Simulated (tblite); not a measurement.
**Run report: C6H12F2OSi, geometry relaxation (part 1 of 4)**

The run: geometry relaxation of C6H12F2OSi. Method and program: GFN2-xTB geometry optimisation, gas phase (tblite 0.8.0).

It belongs to a series of runs on one base structure; here: H on C replaced by CHF2.

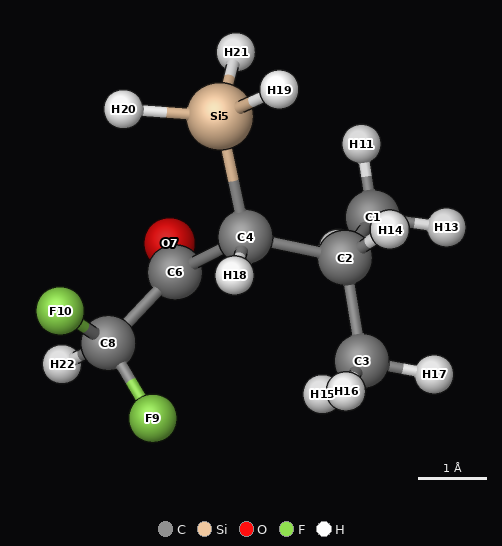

Figure 1. The starting structure (ball-and-stick view, seen at a tilt; atoms are numbered from 1 in the order of the input). Bond lengths as drawn: C–C 1.52 to 1.56 Å, C–F 1.35 to 1.37 Å, C–H 1.08 to 1.11 Å, C–O 1.23 Å, C–Si 1.88 Å and H–Si 1.49 Å.

Input file:
```
{"job": {"kind": "relax", "xc": "GFN2-xTB", "basis": "xTB"}, "charge": 0, "multiplicity": 1}
C     -1.796000     0.334200     1.126200
C     -1.181700    -0.202600    -0.171400
C     -1.171800    -1.744300    -0.114700
C      0.240700     0.344900    -0.497400
Si     0.350700     2.152300    -0.992200
C      1.267800     0.021200     0.592300
O      1.179200     0.472400     1.737000
C      2.450200    -0.842700     0.179200
F      2.032200    -2.054700    -0.305400
F      3.154100    -0.270400    -0.825800
H     -1.817900     1.428500     1.144800
H     -1.286100    -0.022900     2.021500
H     -2.850400     0.004200     1.219100
H     -1.839200     0.083400    -0.988600
H     -0.581400    -2.113700     0.714500
H     -0.787300    -2.158100    -1.036800
H     -2.199700    -2.117300     0.010600
H      0.571100    -0.200800    -1.391500
H     -0.485100     2.375700    -2.201300
H      1.763300     2.492700    -1.326700
H     -0.133700     3.059000     0.082100
H      3.110700    -1.021300     1.023500
```

The first line tells a small driver script what to run in tblite; the rest is the geometry in Å.

Machine: 1 CPU thread, shared host.

Command:
```bash
OMP_NUM_THREADS=1 python <driver script> task.json out
```

Log:
```
step      E/eV     max force
  0    -930.97932    2.667
  1    -931.10359    2.441
  2    -931.14314    0.666
  3    -931.15306    0.188
  4    -931.15922    0.227
  5    -931.16578    0.296
  6    -931.17232    0.287
  7    -931.17933    0.267
  8    -931.18546    0.225
  9    -931.18986    0.233
 10    -931.19277    0.129
 11    -931.19519    0.116
 12    -931.19784    0.183
 13    -931.20071    0.227
 14    -931.20319    0.163
 15    -931.20493    0.088
 16    -931.20617    0.088
 17    -931.20725    0.122
 18    -931.20821    0.102
 19    -931.20902    0.059
 20    -931.20983    0.080
 21    -931.21094    0.115
 22    -931.21272    0.156
 23    -931.21531    0.167
 24    -931.21820    0.144
 25    -931.22036    0.121
 26    -931.22166    0.098
 27    -931.22269    0.079
 28    -931.22385    0.082
 29    -931.22529    0.115
 30    -931.22693    0.122
 31    -931.22867    0.113
 32    -931.23046    0.097
 33    -931.23235    0.105
 34    -931.23434    0.154
 35    -931.23646    0.145
 36    -931.23864    0.096
 37    -931.24071    0.100
 38    -931.24247    0.113
 39    -931.24385    0.115
 40    -931.24494    0.070
 41    -931.24586    0.075
 42    -931.24673    0.080
 43    -931.24757    0.101
 44    -931.24835    0.070
 45    -931.24904    0.057
 46    -931.24972    0.065
 47    -931.25043    0.095
 48    -931.25113    0.131
 49    -931.25180    0.059
 50    -931.25242    0.061
 51    -931.25319    0.081
 52    -931.25381    0.100
 53    -931.25497    0.103
 54    -931.25606    0.078
 55    -931.25716    0.080
 56    -931.25806    0.071
 57    -931.25879    0.072
 58    -931.25933    0.061
 59    -931.25980    0.046
 60    -931.26035    0.049
 61    -931.26105    0.058
 62    -931.26183    0.061
 63    -931.26257    0.058
 64    -931.26324    0.063
 65    -931.26386    0.066
 66    -931.26453    0.106
 67    -931.26520    0.083
 68    -931.26598    0.054
 69    -931.26650    0.062
 70    -931.26721    0.059
 71    -931.26763    0.049
 72    -931.26791    0.036
 73    -931.26817    0.042
 74    -931.26850    0.048
 75    -931.26882    0.042
 76    -931.26908    0.034
 77    -931.26930    0.036
 78    -931.26956    0.038
 79    -931.26984    0.039
 80    -931.27008    0.035
 81    -931.27026    0.030
 82    -931.27045    0.034
 83    -931.27065    0.033
 84    -931.27083    0.027
 85    -931.27092    0.020
 86    -931.27097    0.013
 87    -931.27101    0.017
 88    -931.27107    0.015
 89    -931.27112    0.018
 90    -931.27117    0.017
 91    -931.27123    0.017
 92    -931.27130    0.016
 93    -931.27137    0.018
 94    -931.27144    0.017
 95    -931.27151    0.018
 96    -931.27159    0.021
 97    -931.27168    0.029
 98    -931.27178    0.028
 99    -931.27187    0.018
100    -931.27195    0.018
101    -931.27201    0.015
102    -931.27206    0.019
103    -931.27210    0.014
104    -931.27212    0.011
105    -931.27215    0.010
```

Trajectory as extended XYZ (Å, eV, eV/Å), 37 of the 106 frames kept, from step=0 to step=105:
```
22
Properties=species:S:1:pos:R:3:forces:R:3 step=0 energy=-930.97932
C    -1.7960    0.3342    1.1262   -0.5540   0.1560   0.0970
C    -1.1817   -0.2026   -0.1714    0.1190  -0.2330   0.6370
C    -1.1718   -1.7443   -0.1147   -0.4860   0.2820  -0.0480
C     0.2407    0.3449   -0.4974    0.6440  -1.6890   0.6810
Si    0.3507    2.1523   -0.9922    0.1140   1.4960  -0.1060
C     1.2678    0.0212    0.5923   -1.8090   1.6810   1.0080
O     1.1792    0.4724    1.7370    0.4370  -0.9980  -1.8130
C     2.4502   -0.8427    0.1792   -0.0800  -0.4290  -0.2990
F     2.0322   -2.0547   -0.3054    0.0670   0.4100   0.1630
F     3.1541   -0.2704   -0.8258   -0.0750   0.0750   0.0280
H    -1.8179    1.4285    1.1448    0.1620  -0.2280  -0.0410
H    -1.2861   -0.0229    2.0215    0.1560   0.0830  -0.2360
H    -2.8504    0.0042    1.2191    0.5490   0.0610  -0.1970
H    -1.8392    0.0834   -0.9886   -0.0250   0.1710  -0.2460
H    -0.5814   -2.1137    0.7145    0.1260   0.0310   0.0830
H    -0.7873   -2.1581   -1.0368    0.1490  -0.1010  -0.1380
H    -2.1997   -2.1173    0.0106    0.3340   0.1750  -0.0160
H     0.5711   -0.2008   -1.3915   -0.0590  -0.0840   0.0020
H    -0.4851    2.3757   -2.2013    0.1690  -0.2070   0.3170
H     1.7633    2.4927   -1.3267   -0.4460  -0.1920   0.1350
H    -0.1337    3.0590    0.0821    0.1690  -0.3390  -0.2690
H     3.1107   -1.0213    1.0235    0.3380  -0.1220   0.2560
22
Properties=species:S:1:pos:R:3:forces:R:3 step=3 energy=-931.15306
C    -1.8042    0.3378    1.1295    0.0320   0.0250  -0.0250
C    -1.1833   -0.2066   -0.1580   -0.0500  -0.0150   0.0180
C    -1.1787   -1.7395   -0.1153   -0.0090   0.0100  -0.0070
C     0.2481    0.3101   -0.4845   -0.1520   0.0120  -0.0990
Si    0.3536    2.1852   -0.9932   -0.0040  -0.0270   0.0720
C     1.2304    0.0457    0.5871   -0.0510   0.0020   0.0920
O     1.1871    0.4591    1.7216   -0.0230  -0.0800  -0.1610
C     2.4449   -0.8466    0.1773   -0.0700   0.1160   0.0290
F     2.0321   -2.0459   -0.3022   -0.0430   0.0770   0.0230
F     3.1520   -0.2670   -0.8261   -0.0620   0.0540   0.0220
H    -1.8122    1.4240    1.1432    0.0960   0.0270  -0.0310
H    -1.2808   -0.0192    2.0131    0.1340   0.0520  -0.0710
H    -2.8385    0.0040    1.2123    0.0470  -0.0440  -0.0940
H    -1.8346    0.0887   -0.9921    0.1320   0.0900   0.0060
H    -0.5795   -2.1111    0.7142    0.0200   0.0580  -0.0190
H    -0.7836   -2.1593   -1.0384    0.0390   0.0250   0.0230
H    -2.1937   -2.1127    0.0106    0.0030   0.0390   0.0120
H     0.5708   -0.2078   -1.3918   -0.0080  -0.1880   0.0060
H    -0.4802    2.3680   -2.1910    0.0300  -0.1400   0.1220
H     1.7504    2.4868   -1.3223   -0.0850  -0.0650   0.0510
H    -0.1293    3.0502    0.0769    0.0190  -0.0380   0.0620
H     3.1190   -1.0244    1.0284    0.0050   0.0090  -0.0290
22
Properties=species:S:1:pos:R:3:forces:R:3 step=6 energy=-931.17232
C    -1.7986    0.3416    1.1266    0.0200   0.0140  -0.0480
C    -1.1877   -0.2073   -0.1576    0.1130   0.0330  -0.0950
C    -1.1795   -1.7375   -0.1158   -0.0460   0.0360  -0.0060
C     0.2345    0.3052   -0.4947    0.2480  -0.1080   0.0950
Si    0.3518    2.1810   -0.9814   -0.0410  -0.1400   0.0810
C     1.2189    0.0443    0.5828   -0.0300  -0.0140  -0.1750
O     1.1807    0.4536    1.7143   -0.1440   0.1110   0.2070
C     2.4365   -0.8335    0.1803    0.0520  -0.0880  -0.0850
F     2.0249   -2.0343   -0.2991   -0.0410   0.0230  -0.0090
F     3.1427   -0.2566   -0.8240   -0.0410   0.0890  -0.0160
H    -1.7980    1.4279    1.1379    0.0190   0.0160  -0.0350
H    -1.2608   -0.0111    2.0017    0.0660   0.0120  -0.0020
H    -2.8307   -0.0018    1.1992    0.0600   0.0300   0.0270
H    -1.8185    0.1026   -0.9939   -0.1150   0.0420  -0.1000
H    -0.5765   -2.1022    0.7118    0.0230   0.0230   0.0400
H    -0.7779   -2.1556   -1.0356    0.0050   0.0030  -0.0180
H    -2.1941   -2.1078    0.0125   -0.0060  -0.0200   0.0020
H     0.5673   -0.2349   -1.3894   -0.0820  -0.0320   0.0320
H    -0.4773    2.3464   -2.1737   -0.0760  -0.0740  -0.0160
H     1.7395    2.4768   -1.3145    0.0760  -0.0240   0.0260
H    -0.1265    3.0444    0.0876   -0.0030  -0.0070   0.1080
H     3.1188   -1.0217    1.0241   -0.0570   0.0760  -0.0120
22
Properties=species:S:1:pos:R:3:forces:R:3 step=9 energy=-931.18986
C    -1.7850    0.3479    1.1168    0.0720   0.0180  -0.0280
C    -1.1835   -0.2025   -0.1699   -0.0520   0.0190  -0.0370
C    -1.1825   -1.7317   -0.1177    0.0310   0.0030  -0.0220
C     0.2422    0.2871   -0.4984   -0.0240  -0.0340   0.0030
Si    0.3469    2.1612   -0.9588    0.0490   0.0550  -0.0450
C     1.2098    0.0432    0.5805    0.0760   0.0040   0.2200
O     1.1544    0.4556    1.7147   -0.0520  -0.0020  -0.0500
C     2.4308   -0.8240    0.1765   -0.0020   0.0310   0.0320
F     2.0114   -2.0211   -0.2993    0.0230  -0.0380  -0.0730
F     3.1271   -0.2331   -0.8254   -0.0170   0.0220  -0.0480
H    -1.7799    1.4345    1.1266   -0.0430   0.0030  -0.0330
H    -1.2304    0.0006    1.9862   -0.0310   0.0060  -0.0380
H    -2.8138   -0.0037    1.1891    0.0540   0.0730   0.1020
H    -1.8128    0.1225   -1.0069   -0.0530  -0.0590  -0.0120
H    -0.5723   -2.0873    0.7125   -0.0550   0.0410  -0.0130
H    -0.7722   -2.1513   -1.0338   -0.0500  -0.0310  -0.0070
H    -2.1957   -2.1047    0.0146    0.0170  -0.0150  -0.0150
H     0.5554   -0.2710   -1.3850    0.0610   0.0320  -0.0530
H    -0.4845    2.3105   -2.1544   -0.0670  -0.0410   0.0230
H     1.7353    2.4612   -1.3007    0.0170  -0.0200   0.0430
H    -0.1229    3.0341    0.1138    0.0230  -0.0990   0.0220
H     3.1120   -1.0085    1.0183    0.0240   0.0320   0.0270
22
Properties=species:S:1:pos:R:3:forces:R:3 step=12 energy=-931.19784
C    -1.7741    0.3532    1.1092   -0.0500   0.0250   0.0100
C    -1.1849   -0.1999   -0.1798   -0.0060  -0.0400   0.0140
C    -1.1833   -1.7286   -0.1216   -0.0430  -0.0160  -0.0160
C     0.2470    0.2776   -0.4980   -0.0530   0.0680  -0.0450
Si    0.3498    2.1564   -0.9559    0.0010  -0.0360  -0.0270
C     1.2097    0.0411    0.5918   -0.1260  -0.0130  -0.1320
O     1.1384    0.4599    1.7207    0.0620  -0.0310   0.0470
C     2.4308   -0.8201    0.1771   -0.0070   0.0190   0.0270
F     2.0112   -2.0174   -0.3073    0.0760   0.0740   0.0240
F     3.1173   -0.2218   -0.8301   -0.0440  -0.0070   0.0480
H    -1.7785    1.4386    1.1175    0.0140   0.0440  -0.0310
H    -1.2213    0.0053    1.9769    0.0530   0.0190  -0.0090
H    -2.8009    0.0058    1.2000   -0.0330   0.0170   0.0450
H    -1.8200    0.1217   -1.0149    0.0160  -0.0380   0.0050
H    -0.5769   -2.0768    0.7126   -0.0050   0.0140   0.0000
H    -0.7764   -2.1544   -1.0353   -0.0110  -0.0290  -0.0200
H    -2.1941   -2.1058    0.0132   -0.0220   0.0020  -0.0120
H     0.5592   -0.2782   -1.3883    0.0830   0.0430   0.0280
H    -0.4971    2.2921   -2.1446   -0.0220  -0.0140   0.0460
H     1.7389    2.4535   -1.2903    0.0320   0.0020   0.0130
H    -0.1185    3.0168    0.1274    0.0250  -0.0810   0.0050
H     3.1132   -0.9995    1.0188    0.0600  -0.0230  -0.0200
22
Properties=species:S:1:pos:R:3:forces:R:3 step=15 energy=-931.20493
C    -1.7675    0.3623    1.1026   -0.0400  -0.0060   0.0100
C    -1.1896   -0.2012   -0.1885   -0.0020   0.0000   0.0010
C    -1.1883   -1.7282   -0.1274   -0.0300  -0.0230   0.0180
C     0.2428    0.2737   -0.5038    0.0310  -0.0250   0.0390
Si    0.3541    2.1480   -0.9555    0.0020  -0.0380   0.0160
C     1.1960    0.0390    0.5947    0.0370   0.0000  -0.0530
O     1.1283    0.4567    1.7250   -0.0080  -0.0330  -0.0110
C     2.4277   -0.8106    0.1825    0.0060  -0.0060  -0.0290
F     2.0205   -2.0058   -0.3124    0.0240  -0.0390   0.0500
F     3.1016   -0.2076   -0.8292    0.0220   0.0800   0.0290
H    -1.7736    1.4487    1.1026    0.0350  -0.0010  -0.0230
H    -1.2030    0.0153    1.9637    0.0460   0.0630  -0.0070
H    -2.7920    0.0178    1.2169   -0.0620  -0.0090  -0.0010
H    -1.8242    0.1166   -1.0231   -0.0190   0.0010  -0.0270
H    -0.5826   -2.0635    0.7116    0.0160  -0.0470  -0.0010
H    -0.7824   -2.1614   -1.0388    0.0010   0.0000   0.0070
H    -2.1971   -2.1066    0.0102   -0.0620  -0.0040  -0.0030
H     0.5745   -0.2818   -1.3880    0.0020   0.0340   0.0380
H    -0.5138    2.2694   -2.1268   -0.0150   0.0370  -0.0150
H     1.7457    2.4446   -1.2769    0.0210   0.0130  -0.0250
H    -0.1097    2.9861    0.1437    0.0120  -0.0160   0.0240
H     3.1221   -0.9921    1.0162   -0.0150   0.0180  -0.0350
22
Properties=species:S:1:pos:R:3:forces:R:3 step=18 energy=-931.20821
C    -1.7699    0.3654    1.1009    0.0220  -0.0010  -0.0230
C    -1.1931   -0.2029   -0.1911   -0.0260  -0.0150   0.0070
C    -1.1942   -1.7311   -0.1276   -0.0030  -0.0010   0.0080
C     0.2421    0.2706   -0.5023   -0.0300  -0.0210   0.0020
Si    0.3565    2.1414   -0.9546    0.0070   0.0420  -0.0040
C     1.1949    0.0374    0.5921    0.0270  -0.0240   0.0950
O     1.1247    0.4503    1.7246   -0.0030  -0.0200  -0.0060
C     2.4280   -0.8070    0.1813    0.0300   0.0120  -0.0100
F     2.0287   -2.0061   -0.3087    0.0210  -0.0250  -0.0150
F     3.0984   -0.1923   -0.8254    0.0260   0.0300  -0.0250
H    -1.7680    1.4524    1.0933   -0.0150  -0.0190  -0.0240
H    -1.1908    0.0278    1.9573   -0.0240   0.0410  -0.0160
H    -2.7959    0.0221    1.2241    0.0310   0.0140  -0.0040
H    -1.8272    0.1137   -1.0286    0.0160  -0.0040   0.0130
H    -0.5841   -2.0649    0.7105   -0.0380  -0.0420  -0.0170
H    -0.7856   -2.1644   -1.0389   -0.0260   0.0060   0.0230
H    -2.2057   -2.1073    0.0085    0.0040   0.0030   0.0030
H     0.5818   -0.2788   -1.3843   -0.0260  -0.0320  -0.0340
H    -0.5217    2.2660   -2.1208    0.0230   0.0350   0.0140
H     1.7502    2.4429   -1.2752   -0.0370  -0.0040  -0.0240
H    -0.1042    2.9711    0.1528    0.0170  -0.0050   0.0130
H     3.1248   -0.9869    1.0114    0.0040   0.0320   0.0220
22
Properties=species:S:1:pos:R:3:forces:R:3 step=20 energy=-931.20983
C    -1.7702    0.3670    1.0981    0.0120   0.0160  -0.0150
C    -1.1962   -0.2050   -0.1922    0.0270  -0.0140   0.0030
C    -1.1983   -1.7328   -0.1270   -0.0130  -0.0010  -0.0030
C     0.2412    0.2668   -0.5004   -0.0010   0.0090  -0.0230
Si    0.3581    2.1402   -0.9542   -0.0170  -0.0100   0.0180
C     1.1960    0.0342    0.5947   -0.0560  -0.0250  -0.0230
O     1.1223    0.4460    1.7265    0.0240  -0.0180   0.0470
C     2.4310   -0.8048    0.1793    0.0170   0.0140   0.0170
F     2.0353   -2.0081   -0.3076    0.0520   0.0530  -0.0300
F     3.0987   -0.1814   -0.8249   -0.0060  -0.0320  -0.0080
H    -1.7663    1.4530    1.0862   -0.0330   0.0200  -0.0340
H    -1.1859    0.0379    1.9530   -0.0200   0.0040   0.0130
H    -2.7959    0.0257    1.2280    0.0360   0.0060  -0.0060
H    -1.8285    0.1116   -1.0311    0.0210  -0.0070   0.0170
H    -0.5877   -2.0695    0.7089   -0.0380  -0.0310   0.0090
H    -0.7894   -2.1657   -1.0374   -0.0230  -0.0060  -0.0080
H    -2.2104   -2.1077    0.0078    0.0050  -0.0010   0.0090
H     0.5833   -0.2790   -1.3845   -0.0410  -0.0390  -0.0110
H    -0.5245    2.2676   -2.1170    0.0290   0.0330   0.0170
H     1.7504    2.4419   -1.2765   -0.0240  -0.0020  -0.0290
H    -0.0998    2.9627    0.1590    0.0160   0.0120   0.0160
H     3.1265   -0.9813    1.0103    0.0330   0.0220   0.0250
```

Cost: the GFN2-xTB geometry optimisation behind this (22 atoms in its input) took 1 s of wall time on one thread of Arm Neoverse V1, with a peak memory of 0.18 GiB. The machine was shared with other jobs, which can slow a run.
